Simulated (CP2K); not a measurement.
**GFN1-xTB run of C2H6BClFN (SMILES CC(Cl)B(N)F)**

Aim: the energy change on altering one bond length of C2H6BClFN at GFN1-xTB, from 2 runs. 

The calculation is run with CP2K 2026.2.

2 further runs of the same task are left out: 2 that didn't finish.

### 1 The system as given

C2H6BClFN: 12 atoms, total charge 0, spin state singlet. As SMILES, `CC(Cl)B(N)F`. Geometry: a rough force-field guess. This is one conformer, not always the lowest.

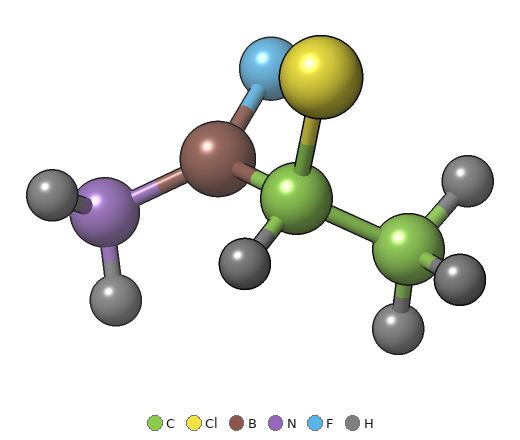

The structure, seen from a chosen angle (carbon green, chlorine yellow, boron brown, nitrogen purple, fluorine blue, hydrogen grey).

### 2 Energy and forces at GFN1-xTB

Contents of molecule.xyz:

```xyz
12

C     -1.218800     0.776100    -0.547800
C     -0.009000     0.613300     0.273300
Cl    -0.230300     1.387300     1.855800
B      0.375900    -0.927500     0.473000
N      1.603100    -1.548800    -0.054700
F     -0.659700    -1.766200     1.148000
H     -1.424000     1.909500    -0.696000
H     -1.109100     0.374000    -1.569100
H     -2.147200     0.391500    -0.012400
H      0.855600     1.094400    -0.221200
H      2.374900    -1.015300     0.431500
H      1.665400    -1.343400    -1.046500
```

Contents of qs.inp:

```
&FORCE_EVAL
    METHOD Quickstep
    &DFT
        CHARGE 0
        MULTIPLICITY 1
        &QS
            METHOD XTB
            EPS_DEFAULT 1.0E-10
            &XTB
                GFN_TYPE 1
                CHECK_ATOMIC_CHARGES F
            &END XTB
        &END QS
        &POISSON
            PERIODIC NONE
            POISSON_SOLVER ANALYTIC
        &END POISSON
        &SCF
            SCF_GUESS ATOMIC
            EPS_SCF 1.0E-06
            MAX_SCF 80
            ADDED_MOS 8
            &DIAGONALIZATION
                ALGORITHM STANDARD
            &END DIAGONALIZATION
            &MIXING
                METHOD BROYDEN_MIXING
                ALPHA 0.2
                NBUFFER 8
            &END MIXING
            &SMEAR ON
                METHOD FERMI_DIRAC
                ELECTRONIC_TEMPERATURE [K] 300
            &END SMEAR
        &END SCF
        ! extra output
        &PRINT
            &MOMENTS
                PERIODIC F
                REFERENCE COM
                MAX_MOMENT 1
            &END MOMENTS
            &MO ON
                ENERGIES T
                OCCUPATION_NUMBERS T
                NDIGITS 6
                &EACH
                    QS_SCF 0
                &END EACH
                ADD_LAST NUMERIC
            &END MO
            &HIRSHFELD OFF
            &END HIRSHFELD
        &END PRINT
    &END DFT
    ! atoms, cell and kinds
    &SUBSYS
        &CELL
            ABC [angstrom] 20.5 19.7 19.4
            PERIODIC NONE
        &END CELL
        &TOPOLOGY
            COORD_FILE_NAME molecule.xyz
            COORD_FILE_FORMAT XYZ
            &CENTER_COORDINATES
            &END CENTER_COORDINATES
        &END TOPOLOGY
    &END SUBSYS
    ! extra output
    &PRINT
        &FORCES ON
        &END FORCES
    &END PRINT
&END FORCE_EVAL

&GLOBAL
    PROJECT_NAME qs
    RUN_TYPE ENERGY_FORCE
    PRINT_LEVEL MEDIUM
&END GLOBAL
```

Started as:

```bash
$ OMP_NUM_THREADS=1 cp2k.psmp -i qs.inp -o qs.out
```

What it wrote, cut to the lines that bear on the results:

```text
CP2K| version string:                                       CP2K version 2026.2
[...]
 GLOBAL| Method name                                                        CP2K
[...]
 GLOBAL| Run type                                                   ENERGY_FORCE
[...]
                             - Atoms:                                         12
[...]
                             - Spherical basis functions:                     41
[...]
 Number of electrons:                                                         36
[...]
     1 NoMix/Diag. 0.20E+00    0.0     0.99393060       -21.3839347396 -2.14E+01
[...]
    53 Broy./Diag. 0.20E+00    0.0     0.00000022       -21.5119466947 -1.13E-06
  *** SCF run converged in    53 steps ***
[...]
  Fermi energy:                                                -0.31351315223145
[...]
 TB_DIPOLE| Moment [Debye]          1.73503577       1.52904564      -2.61060188
 TB_DIPOLE| Derivative [a.u.]       0.00000000       0.00000000       0.00000000
[...]
 ENERGY| Total FORCE_EVAL ( QS ) energy [hartree]            -21.511946817029528
 FORCES| Atomic forces [hartree/bohr]
 FORCES|   Atom     x               y               z               |f|
 FORCES|      1 -5.18212518E-02  3.98651899E-02 -1.39616439E-02   6.68550896E-02
 FORCES|      2  3.13070744E-02 -1.91466113E-02  7.15406606E-03   3.73885851E-02
 FORCES|      3  3.14482912E-05  3.53171454E-03  6.53305273E-03   7.42662606E-03
 FORCES|      4 -4.12208445E-02 -3.30106340E-02  1.98306607E-02   5.64102391E-02
 FORCES|      5  3.19057338E-03  2.40719168E-02  2.40802451E-02   3.41978821E-02
 FORCES|      6  5.07711725E-02  3.70190091E-02 -3.13252984E-02   7.02096383E-02
 FORCES|      7  5.78193058E-03 -3.15010726E-02  4.33456364E-03   3.23192936E-02
 FORCES|      8 -2.34238043E-03 -3.49313768E-03  1.05539685E-02   1.13611182E-02
 FORCES|      9  2.31265586E-02  2.73124832E-03 -1.62325160E-02   2.83864758E-02
 FORCES|     10 -5.36971151E-03  1.86604799E-04  3.63210656E-03   6.48543145E-03
 FORCES|     11 -1.62460033E-02 -1.84570447E-02 -1.64968543E-02   2.96098180E-02
 FORCES|     12  2.79143381E-03 -1.79718315E-03  1.89764936E-03   3.82400877E-03
 FORCES| Sum     5.48606299E-16  9.85106094E-16  6.05852174E-16
[...]
```

It took 0.42 s on 1 thread of Arm Neoverse V1, shared host.

### 3 The distorted shape at the same level

Contents of molecule.xyz:

```xyz
12

C     -0.661777     1.006853    -0.869030
C      0.548023     0.844053    -0.047930
Cl     0.326723     1.618053     1.534570
B      0.932923    -0.696747     0.151770
N      2.160123    -1.318047    -0.375930
F     -0.102677    -1.535447     0.826770
H     -0.866977     2.140253    -1.017230
H     -0.552077     0.604753    -1.890330
H     -2.147200     0.391500    -0.012400
H      1.412623     1.325153    -0.542430
H      2.931923    -0.784547     0.110270
H      2.222423    -1.112647    -1.367730
```

Contents of run.inp:

```
&global
   project run
   run_type ENERGY_FORCE
   print_level MEDIUM
&end global
&force_eval
   method Quickstep
   &dft
      &qs
         method XTB
         eps_default 1.0E-10
         &xtb
            gfn_type 1
            check_atomic_charges F
         &end xtb
      &end qs
      &poisson
         periodic NONE
         poisson_solver ANALYTIC
      &end poisson
      &scf
         scf_guess ATOMIC
         eps_scf 1.0E-06
         max_scf 80
         added_mos 8
         &diagonalization
            algorithm STANDARD
         &end diagonalization
         &mixing
            method BROYDEN_MIXING
            alpha 0.2
            nbuffer 8
         &end mixing
         &smear ON
            method FERMI_DIRAC
            electronic_temperature [K] 300
         &end smear
      &end scf
      &print
         &moments
            periodic F
            reference COM
            max_moment 1
         &end moments
         &mo ON
            energies T
            occupation_numbers T
            ndigits 6
            &each
               qs_scf 0
            &end each
            add_last NUMERIC
         &end mo
         &hirshfeld OFF
         &end hirshfeld
      &end print
   &end dft
   &subsys
      &cell
         abc 21.1 19.7 19.4
         periodic NONE
      &end cell
      &topology
         coord_file_name molecule.xyz
         coord_file_format XYZ
         &center_coordinates
         &end center_coordinates
      &end topology
   &end subsys
   &print
      &forces ON
      &end forces
   &end print
&end force_eval
```

Started as:

```bash
$ OMP_NUM_THREADS=1 cp2k.psmp -i run.inp > run.out 2>&1
```

What it wrote, cut to the lines that bear on the results:

```text
CP2K| version string:                                       CP2K version 2026.2
[...]
 GLOBAL| Method name                                                        CP2K
[...]
 GLOBAL| Run type                                                   ENERGY_FORCE
[...]
                             - Atoms:                                         12
[...]
                             - Spherical basis functions:                     41
[...]
 Number of electrons:                                                         36
[...]
     1 NoMix/Diag. 0.20E+00    0.0     1.06001176       -21.2665223146 -2.13E+01
[...]
    44 Broy./Diag. 0.20E+00    0.0     0.00000025       -21.4062436810 -8.16E-07
  *** SCF run converged in    44 steps ***
[...]
  Fermi energy:                                                -0.32092628819804
[...]
 TB_DIPOLE| Moment [Debye]          2.01226899       1.55392757      -2.57061948
 TB_DIPOLE| Derivative [a.u.]       0.00000000       0.00000000       0.00000000
[...]
 ENERGY| Total FORCE_EVAL ( QS ) energy [hartree]            -21.406243881946409
 FORCES| Atomic forces [hartree/bohr]
 FORCES|   Atom     x               y               z               |f|
 FORCES|      1 -7.22396600E-02  2.63437226E-02  3.66575053E-03   7.69805035E-02
 FORCES|      2  1.63864853E-02 -2.24636299E-02  9.05854659E-03   2.92436119E-02
 FORCES|      3  1.42324325E-03  3.94083730E-03  7.02500284E-03   8.17963843E-03
 FORCES|      4 -4.12524240E-02 -3.40103662E-02  2.02585010E-02   5.71740707E-02
 FORCES|      5  3.15771780E-03  2.42271164E-02  2.40072898E-02   3.42530920E-02
 FORCES|      6  5.13844986E-02  3.73759924E-02 -3.15082145E-02   7.09231915E-02
 FORCES|      7 -1.61280865E-03 -3.58631420E-02  9.06168445E-03   3.70253998E-02
 FORCES|      8 -7.42363577E-03 -6.62084678E-03  1.30832920E-02   1.64352825E-02
 FORCES|      9  6.99826681E-02  2.63437369E-02 -4.18173405E-02   8.56752956E-02
 FORCES|     10 -6.39283038E-03  1.08487190E-03  1.78505121E-03   6.72544683E-03
 FORCES|     11 -1.62094278E-02 -1.84742831E-02 -1.64830603E-02   2.95928364E-02
 FORCES|     12  2.79617363E-03 -1.88400950E-03  1.86349696E-03   3.85236287E-03
 FORCES| Sum    -7.09501902E-16  2.23345648E-16  2.34187669E-16
[...]
```

Run time: 0.42 s. Hardware: 1 thread of Arm Neoverse V1, shared host.

### 4 Outcome

At GFN1-xTB:

| quantity | value |
| --- | --- |
| first shape: total energy | -21.51195 Eh |
| first shape: dipole moment (from atomic charges alone) | 3.49 D |
| first shape: HOMO energy | -11.56 eV |
| first shape: LUMO energy | -7.65 eV |
| first shape: HOMO–LUMO gap | 3.91 eV |
| first shape: dispersion energy | -11.18 kJ/mol |
| first shape: largest force on an atom | 3.610 eV/Å |
| distorted shape: total energy | -21.40624 Eh |
| distorted shape: dipole moment (from atomic charges alone) | 3.62 D |
| distorted shape: HOMO energy | -11.58 eV |
| distorted shape: LUMO energy | -7.85 eV |
| distorted shape: HOMO–LUMO gap | 3.73 eV |
| distorted shape: dispersion energy | -12.07 kJ/mol |
| distorted shape: largest force on an atom | 4.406 eV/Å |
| energy change with the C1–H9 bond stretched from 1.139 to 1.822 Å | 2.876 eV |

**Reading.** With the C1–H9 bond stretched from 1.139 to 1.822 Å the energy rises by 2.88 eV (278 kJ/mol). The first shape isn't relaxed at this level, so the change isn't measured from a minimum. The largest force (first shape) is 3.61 eV/Å: the shape isn't a stationary point for this species at this level. The dipole (first shape) comes from point charges on the atoms alone, without atomic dipoles, so it is partial. The dipole (distorted shape) comes from point charges on the atoms alone, without atomic dipoles, so it is partial.
